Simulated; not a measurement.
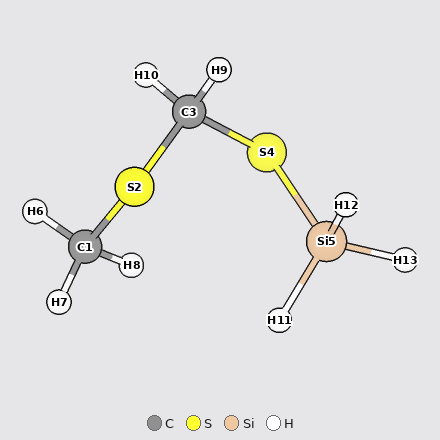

The system is C₂H₈S₂Si, SMILES CSCS[SiH3]; the picture shows the reference structure. Coordinates scanned: (1) angle C1–S2–C3 (carried through 180); (2) change of the bonds S2–C1, S2–C3, all alike. Nothing is relaxed (all other coordinates rigid). The grid has 9 × 9 points. Points are written as (first, second). Energies: kJ/mol, counted from the lowest grid point. Energies and slopes of some neighbouring points disagree (a jump in structure or state, or too coarse a mesh). Computed with an electronic-structure code, RKS PBE-D4/def2-SVP.

Its coordinates:

```xyz
13

C    -1.8507    0.6380    0.5440
S    -0.5295   -0.2273    1.4438
C     0.9035    0.7676    0.9374
S     1.2793    0.8103   -0.8730
Si    1.0279   -1.2915   -1.3435
H    -2.0584    1.6330    0.9865
H    -2.7579    0.0090    0.6188
H    -1.5666    0.7515   -0.5221
H     1.7643    0.3389    1.4886
H     0.7859    1.8277    1.2425
H    -0.4061   -1.7200   -1.4764
H     1.7386   -2.1604   -0.3432
H     1.6901   -1.4115   -2.6888
```

Range: angle C1–S2–C3 (carried through 180) from 82.1 to 277.9°; change of the bonds S2–C1, S2–C3, all alike from −0.200 to 0.309 Å.

Q: What landscape does the calculation give?

A: The lowest grid point is at (106.5°, −0.009 Å). Some other grid points that lie below all their computed neighbours, which need not make them true minima: (253.5°, −0.009 Å) (23 kJ/mol higher). The highest grid point, (180.0°, −0.200 Å), lies 413 kJ/mol above the lowest.

| second ↓, first → | 82.1 | 106.5 | 131.0 | 155.5 | 180.0 | 204.5 | 229.0 | 253.5 | 277.9 |
| --- | --- | --- | --- | --- | --- | --- | --- | --- | --- |
| 0.309 | 117 | 113 | 170 | 264 | 372 | 283 | 182 | 124 | 142 |
| 0.245 | 88 | 79 | 139 | 241 | 347 | 261 | 154 | 91 | 119 |
| 0.182 | 65 | 49 | 113 | 222 | 324 | 243 | 130 | 63 | 103 |
| 0.118 | 49 | 23 | 91 | 207 | 306 | 230 | 110 | 40 | 96 |
| 0.055 | 43 | 6 | 77 | 199 | 296 | 223 | 98 | 26 | 103 |
| −0.009 | 50 | 0 | 73 | 200 | 296 | 227 | 97 | 23 | 128 |
| −0.073 | 77 | 9 | 84 | 216 | 312 | 244 | 110 | 37 | 177 |
| −0.136 | 128 | 39 | 114 | 252 | 348 | 281 | 143 | 72 | 258 |
| −0.200 | 212 | 99 | 172 | 314 | 413 | 345 | 204 | 138 | 382 |

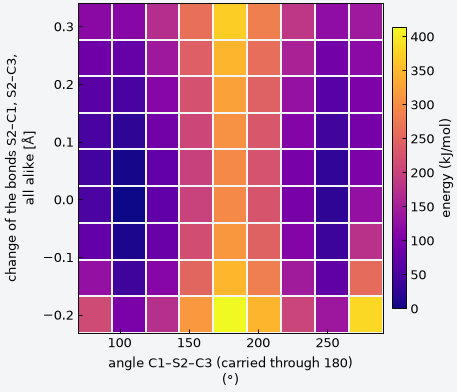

Drawn: one coloured cell a grid point.

Each point was launched as `dft run input.yaml --threads 1 --pin off --max-ram 2560MiB --backend cpu --events-out ev --progress --plain --runs-dir out`. The whole map (81 points run) took 12 min on 1 thread of Arm Neoverse V2, on a shared host.
